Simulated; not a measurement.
## Electronic structure of AlBH6 in real space

The calculation's input:

```
crystal:
  periodic: [false, false, false]
  atoms:
    - {symbol: Al, position_ang: [-0.886619, -0.522829, -0.485129]}
    - {symbol: H, position_ang: [0.076709, 0.943299, -0.508629]}
    - {symbol: B, position_ang: [0.799247, 0.471615, 0.437651]}
    - {symbol: H, position_ang: [0.368735, -0.698845, 0.728151]}
    - {symbol: H, position_ang: [-0.581308, -1.417153, -1.744694]}
    - {symbol: H, position_ang: [-2.291401, -0.272045, 0.180199]}
    - {symbol: H, position_ang: [0.613345, 1.160705, 1.396297]}
    - {symbol: H, position_ang: [1.901283, 0.335254, -0.003855]}
basis:
  gaussian: {orbitals: def2-TZVP, initial_orbitals: start.molden}
hamiltonian: {xc: pbe0, dispersion: d4}
output: {orbitals: {seedname: orbitals}}
```

Command:

```sh
dft run in.yaml --threads 4 --pin off --events-out ev --progress --plain --max-ram 3916MiB
```

Geometry: PBE0-D4/def2-TZVP.

Method: RKS PBE0-D4/def2-TZVP.

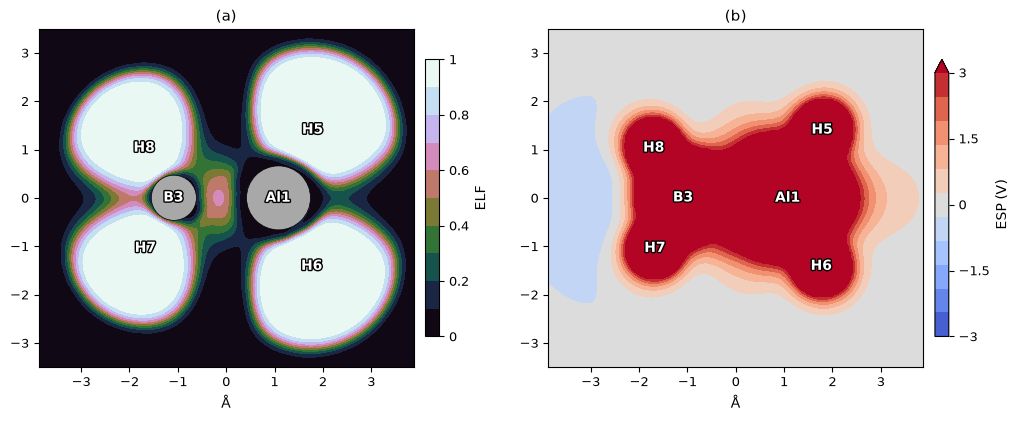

Figure 1. (a) electron localisation function; (b) molecular electrostatic potential on the plane of atoms Al1, B3 and H8. Grey discs cover the atomic cores in the ELF map.

Q: Read the bonding off the picture.

A: The section cuts through Al, B and H sites.
Al–B (2.16 Å): the ELF peaks at about 0.60 in the valence shell of B, 0.9 Å from its nucleus, and is about 0.55 at the midpoint.
B–H (1.19 Å): the ELF climbs to about 1 towards the hydrogen, as it does in any bond to H (a covalent bond by its length).
Al–H (1.57 Å): the ELF climbs to about 1 towards the hydrogen.
In this plane, outside the dense part of the molecule, the potential is most negative (−0.6 V) near H8.

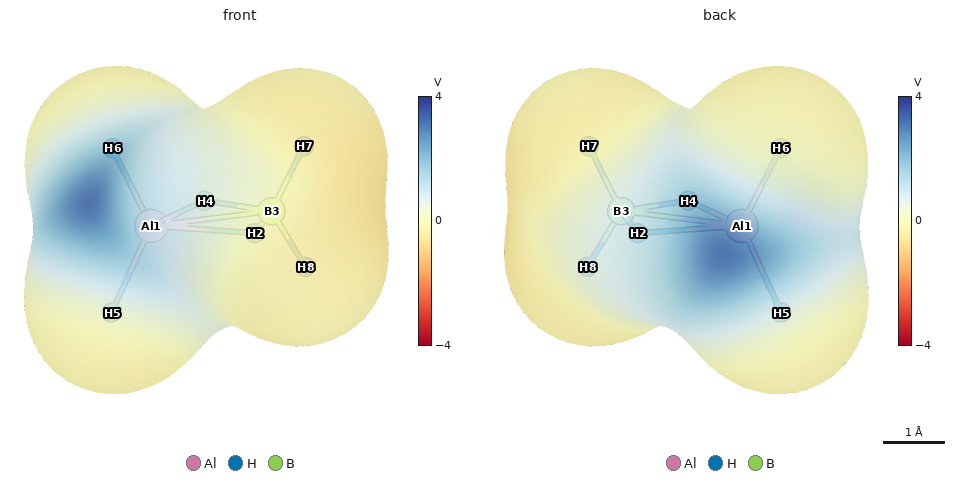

Figure 2. The electrostatic potential painted on the density surface at 0.002 e/bohr³, seen from the front and from behind; the colour scale runs from red (negative) to blue (positive).

Q: Which sites attract a positive test charge, and which a negative one?

A: A positive charge is drawn to the negative regions and a negative charge to the positive ones. The most negative region (about −0.6 V) lies over H7, the most positive (about +3.2 V) over Al1.

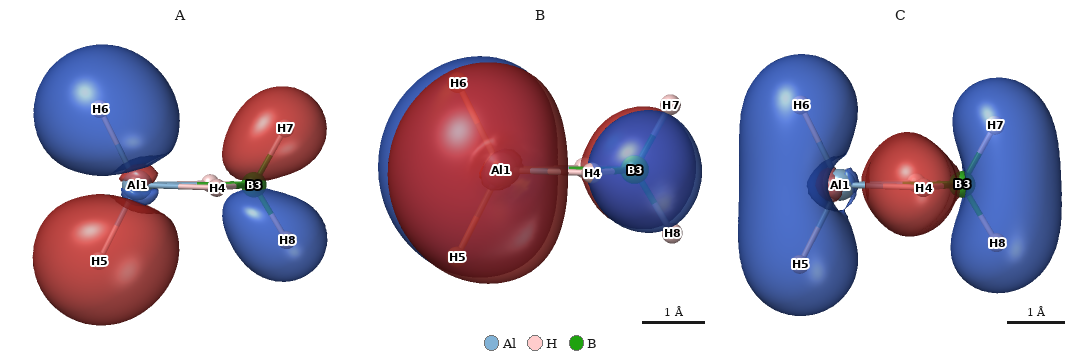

Figure 3. Three frontier orbitals at ±0.08 Å⁻³ᐟ² (red and blue are the two phases), in no order.

Q: Order the three orbitals by energy and name them.

A: C is the HOMO−1 (−9.65 eV). Its weight (Hirshfeld) is mainly on B3 (about 25 %), Al1 (about 20 %), H5 (about 10 %), H8 (about 10 %), H6 (about 10 %) and H7 (about 10 %). A is the HOMO (−8.82 eV). By Hirshfeld shares it lies mainly on Al1 (about 30 %), H6 (about 25 %), H5 (about 25 %) and B3 (about 10 %). B is the LUMO (−1.31 eV). Its weight (Hirshfeld) is mainly on Al1 (about 65 %) and B3 (about 10 %).

Q: What is the HOMO–LUMO gap?

A: 7.51 eV between the orbital energies.

The PBE0-D4/def2-TZVP single point behind this (8 atoms in its input) took 0.3 s of wall time on 4 threads of AMD EPYC 9R45. The host was shared with other jobs. The program was a development build.
